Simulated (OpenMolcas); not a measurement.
Multiconfigurational calculation, with input and output: Pa⁴⁺ complex

- system: Pa⁴⁺ with 6 ligands (F and Cl; tetragonal octahedron, 2.21 Å), neutralised by 6 outer point charges of +0.33 e, whose field is part of the energies.
- method: state-averaged CASSCF, active space 1 electron in the shell 5f, basis ANO-RCC-VDZP on the metal and ANO-RCC-VDZP on the ligands, DKH2 scalar Hamiltonian, spin-orbit coupling by RASSI with atomic mean-field integrals (OpenMolcas)

Input:
```
&GATEWAY
Coord
7

Pa 0.0 0.0 0.0
F 2.210000 0.000000 0.000000
F 0.000000 2.210000 0.000000
F -2.210000 0.000000 0.000000
F 0.000000 -2.210000 0.000000
Cl 0.000000 0.000000 2.660840
Cl 0.000000 0.000000 -2.660840
Basis=Pa.ANO-RCC-VDZP,Cl.ANO-RCC-VDZP,F.ANO-RCC-VDZP
Group=XYZ
NoMove
AngMom=0.0 0.0 0.0
AMFI
RICD
XField
3 Angstrom 0
5.410000 0.000000 0.000000 0.333333
0.000000 5.410000 0.000000 0.333333
0.000000 0.000000 5.860840 0.333333
&SEWARD
&RASSCF
FileOrb=start.orb
Symmetry=2
Spin=2
nActEl=1 0 0
Inactive=40 41
Ras2=0 7
CIRoot=7 7 1
SDav=7
CIMx=300
Iter=150 100
PrWF=0.3
OrbListing=Nothing
MaxOrb=0
LevShft=1.0
>>> COPY $Project.JobIph JOB001
&RASSI
NrOfJobIphs=1 7
1 2 3 4 5 6 7
IphNames
JOB001
EJob
SpinOrbit
DIPRint=1.0
SOCoupling=1000.0
Subsets=2
Property=9
'ANGMOM' 1 'ANGMOM' 2 'ANGMOM' 3 'MLTPL  1' 1 'MLTPL  1' 2 'MLTPL  1' 3
'AMFI' 1 'AMFI' 2 'AMFI' 3
SOProperty=3
'ANGMOM' 1 'ANGMOM' 2 'ANGMOM' 3
```

The file start.orb holds starting orbitals from an earlier step. A driver script formed the levels outside the program, from RASSI's spin-orbit matrix and the active-space energies, averaged over the components of each term or state.

Launched with:
```bash
OMP_NUM_THREADS=1 MOLCAS_MEM=2457 MOLCAS_PROJECT=a pymolcas a.inp > a.log  # once for each step of the input, in one work folder
```

Output (extracts):
```
--- SEWARD ---
Basis set label: PA.ANO-RCC...8S7P5D3F1G.

      Electronic valence basis set:
      ------------------
      Associated Effective Charge  91.000000 au
      Associated Actual Charge     91.000000 au
      Nuclear Model: Point charge

      Shell  nPrim  nBasis  Cartesian Spherical Contaminant
         s      27       8        X
         p      24       7        X
         d      18       5                 X
         f      14       3                 X
         g       6       1                 X
                  Relativistic Douglas-Kroll-Hess integrals:
                    - DKH order of Hamiltonian: 2
                    - DKH order of Properties : 0
                  Atomic mean-field integrals
--- RASSCF ---
Wave function specifications:
      -----------------------------

      Number of closed shell electrons         162
      Number of electrons in active shells       1
      Max number of holes in RAS1 space          0
      Max nr of electrons in RAS3 space          0
      Number of inactive orbitals               81
      Number of active orbitals                  7
      Number of secondary orbitals              88
      Spin quantum number                      0.5
      State symmetry                             2
Orbital specifications:
      -----------------------

      Symmetry species                           1   2
                                                ag  au
      Frozen orbitals                            0   0
      Inactive orbitals                         40  41
      Active orbitals                            0   7
      RAS1 orbitals                              0   0
      RAS2 orbitals                              0   7
      RAS3 orbitals                              0   0
      Secondary orbitals                        48  40
      Deleted orbitals                           0   0
      Number of basis functions                 88  88
      Number of CSFs                             7
      Number of root(s) required                 7
      Iter CI   SX   CI       RASSCF       Energy    max ROT     max BLB   max BLB  Level Ln srch  Step   QN
          iter iter root      energy       change     param      element    value   shift minimum  type update
 Nr of preliminary CI iterations:   1
      Total energies have been shifted. Add               -28000.00 au
        1   1   10    0  -497.93745975    0.00E+00  -7.47E-02   25  64 1 -2.83E-01*  0.73   0.00    SX    NO
        2   1   10    0  -498.71363685   -7.76E-01* -5.33E-02   40  52 1  1.60E-01*  0.68   0.00    SX    NO
        3   1    9    0  -498.82342600   -1.10E-01* -2.34E-02   40  52 1  7.38E-02*  0.76   0.00    SX    NO
        4   1    9    0  -498.84463178   -2.12E-02* -1.15E-02   40  52 1  3.67E-02*  0.78   0.00    SX    NO
        5   1    9    0  -498.85051066   -5.88E-03* -1.27E-02   40  52 1  1.91E-02*  0.78   2.20    LS   YES
        6   1    9    0  -498.85301949   -2.51E-03*  3.08E-03   41  58 2 -6.32E-03*  0.79   1.09    QN   YES
        7   1    8    0  -498.85332009   -3.01E-04*  1.88E-03   41  58 2 -3.08E-03*  0.79   1.62    LS   YES
        8   1    8    0  -498.85337145   -5.14E-05* -6.69E-04   22  61 2 -2.32E-03*  0.79   1.02    QN   YES
        9   1    8    0  -498.85341282   -4.14E-05* -7.09E-04   41  45 2  9.82E-04*  0.79   1.44    QN   YES
       10   1    7    0  -498.85342384   -1.10E-05* -3.69E-04   41  45 2  4.43E-04*  0.79   1.26    QN   YES
       11   1    7    0  -498.85342549   -1.65E-06* -1.46E-04   35  80 2  1.75E-04*  0.79   1.38    QN   YES
       12   1    6    0  -498.85342580   -3.13E-07* -3.69E-05   30  54 1 -6.59E-05   0.79   1.24    QN   YES
       13   1    5    0  -498.85342584   -4.12E-08*  1.55E-05   30  54 1 -3.43E-05   0.79   1.35    QN   YES
       14   1    5    0  -498.85342585   -7.83E-09  -6.61E-06   30  54 1 -1.22E-05   0.79   1.30    QN   YES
      Convergence after 14 iterations
       15   1    5    0  -498.85342585   -1.44E-09  -6.61E-06   34  80 1 -5.27E-06   0.79   1.30    QN   YES
      Natural orbitals and occupation numbers for root  1
      sym 2:  -0.000000   1.000000   0.000000   0.000000  -0.000000  -0.000000   0.000000
      Natural orbitals and occupation numbers for root  2
      sym 2:  -0.000000  -0.000000   0.000000  -0.000000   1.000000  -0.000000   0.000000
      Natural orbitals and occupation numbers for root  3
      sym 2:   0.000000  -0.000000   1.000000   0.000000   0.000000   0.000000   0.000000
::    RASSCF root number  1 Total energy: -28498.86883339
::    RASSCF root number  2 Total energy: -28498.86138351
::    RASSCF root number  3 Total energy: -28498.86138351
::    RASSCF root number  4 Total energy: -28498.85676371
::    RASSCF root number  5 Total energy: -28498.85144757
::    RASSCF root number  6 Total energy: -28498.83708464
::    RASSCF root number  7 Total energy: -28498.83708464
--- RASSI ---
SPIN-FREE ENERGIES:
  (Shifted by EMIN (a.u.) =     -28498.8688333904)

 SF State       Relative EMIN(au)   Rel lowest level(eV)    D:o, cm**(-1)

     1             0.0000000000        0.0000000000              0.0000
     2             0.0074498837        0.2027216635           1635.0605
     3             0.0074498837        0.2027216635           1635.0605
     4             0.0120696762        0.3284326216           2648.9877
     5             0.0173858168        0.4730921759           3815.7457
     6             0.0317487521        0.8639275573           6968.0457
     7             0.0317487521        0.8639275573           6968.0457
     Dipole printing threshold changed to   1.00000000E+00
Eigenvalues of complex Hamiltonian:
   -----------------------------------
  (Shifted by EMIN (a.u.) =     -28498.8688333904)

 SO State       Relative EMIN(au)   Rel lowest level(eV)    D:o, cm**(-1)

     1            -0.0109936081        0.0000000000              0.0000
     2            -0.0109936081        0.0000000000              0.0000
     3            -0.0024304239        0.2330161116           1879.4017
     4            -0.0024304239        0.2330161116           1879.4017
     5             0.0063015433        0.4706250451           3795.8470
     6             0.0063015433        0.4706250451           3795.8470
     7             0.0159374130        0.7328304173           5910.6759
     8             0.0159374130        0.7328304173           5910.6759
     9             0.0248704993        0.9759120782           7871.2617
    10             0.0248704993        0.9759120782           7871.2617
    11             0.0329819109        1.1966348314           9651.5108
    12             0.0329819109        1.1966348314           9651.5108
    13             0.0411854302        1.4198639632          11451.9752
    14             0.0411854302        1.4198639632          11451.9752
Weights of the five most important spin-orbit-free states for each spin-orbit state.

 SO State  Total energy (au)           Spin-free states, spin, and weights
 -------------------------------------------------------------------------------------------------------
    1        -0.010994       1 0.5  0.5945    2 0.5  0.1441    3 0.5  0.1441    4 0.5  0.1152    7 0.5  0.0010
    2        -0.010994       1 0.5  0.5945    2 0.5  0.1441    3 0.5  0.1441    4 0.5  0.1152    7 0.5  0.0010
    3        -0.002430       3 0.5  0.3305    2 0.5  0.3305    5 0.5  0.2931    7 0.5  0.0229    6 0.5  0.0229
    4        -0.002430       3 0.5  0.3305    2 0.5  0.3305    5 0.5  0.2931    7 0.5  0.0229    6 0.5  0.0229
    5         0.006302       4 0.5  0.4991    6 0.5  0.1585    7 0.5  0.1585    3 0.5  0.0918    2 0.5  0.0918
    6         0.006302       4 0.5  0.4991    6 0.5  0.1585    7 0.5  0.1585    3 0.5  0.0918    2 0.5  0.0918
    7         0.015937       1 0.5  0.4007    2 0.5  0.2243    3 0.5  0.2243    4 0.5  0.1484    7 0.5  0.0012
    8         0.015937       1 0.5  0.4007    2 0.5  0.2243    3 0.5  0.2243    4 0.5  0.1484    7 0.5  0.0012
    9         0.024870       5 0.5  0.6752    3 0.5  0.1599    2 0.5  0.1599    6 0.5  0.0024    7 0.5  0.0024
   10         0.024870       5 0.5  0.6752    3 0.5  0.1599    2 0.5  0.1599    6 0.5  0.0024    7 0.5  0.0024
   11         0.032982       6 0.5  0.3393    7 0.5  0.3393    4 0.5  0.2373    3 0.5  0.0399    2 0.5  0.0399
   12         0.032982       6 0.5  0.3393    7 0.5  0.3393    4 0.5  0.2373    3 0.5  0.0399    2 0.5  0.0399
```

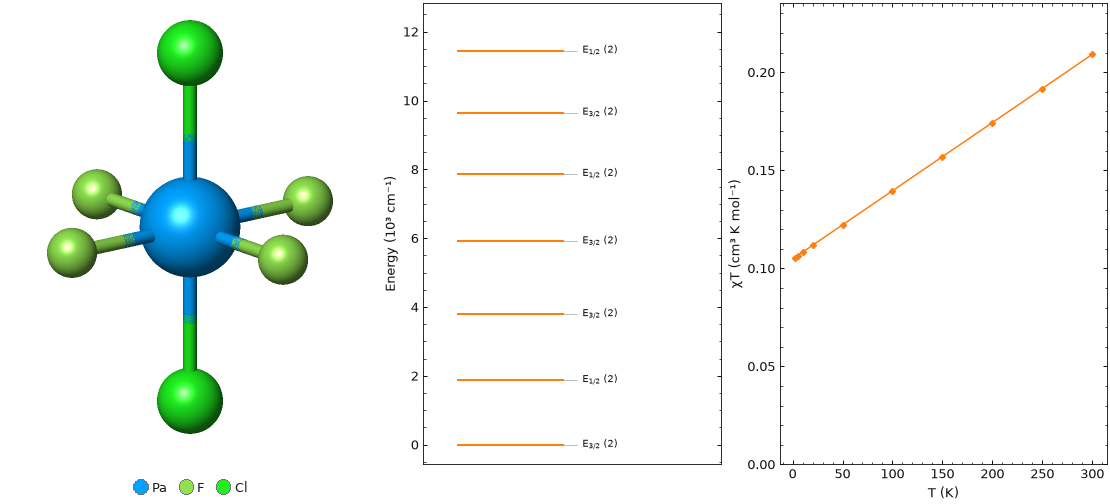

Figure 1. Pa⁴⁺ (5f) with 6 ligands, F⁻ with axial Cl⁻, at 2.21 Å (arrangement: tetragonal octahedron, D4h), axial distortion 1.204, neutralised by outer point charges of +0.33 e, and its levels and susceptibility. Labels give the representation in O, Td, D4 or D3 as the site allows (double group for half-integer spin) where it could be assigned and, in brackets, the degeneracy; spin-free states, where drawn, share the zero of the spin-orbit levels. Powder susceptibility by Van Vleck's formula. The ground level is E₃/₂, a Kramers doublet, 100 % from states of spin multiplicity 2, effective J = 2.61, with |mJ| = 3/2 the largest share (82 %). Its principal g values are 1.04, 1.04 and 1.09, isotropic. The next level lies at 1,880 cm⁻¹ (E₁/₂). The lowest J multiplet spreads over 3,800 cm⁻¹. χT is 0.105 cm³ K mol⁻¹ at 2 K and 0.209 at 300 K, an effective moment of 1.29 μB. The active orbitals hold 95 to 100 % metal character (Löwdin), and the Mulliken charge of the metal is +2.40.

Key numbers:

```tsv
quantity	value
outcome	converged
energy of the lowest spin-free term	−28498.86883 hartree
energy of the lowest spin-orbit level	−28498.87983 hartree
largest spread among components of a term	0.0 cm⁻¹
hardware	1 thread of Arm Neoverse V1, 24 GiB of memory available, shared host
wall time	21 s
peak memory	1.3 GiB
```

Notes:

Caveats: covalent bonds, ligand orbitals missing from the active space; distances are set from ionic radii, not optimised.
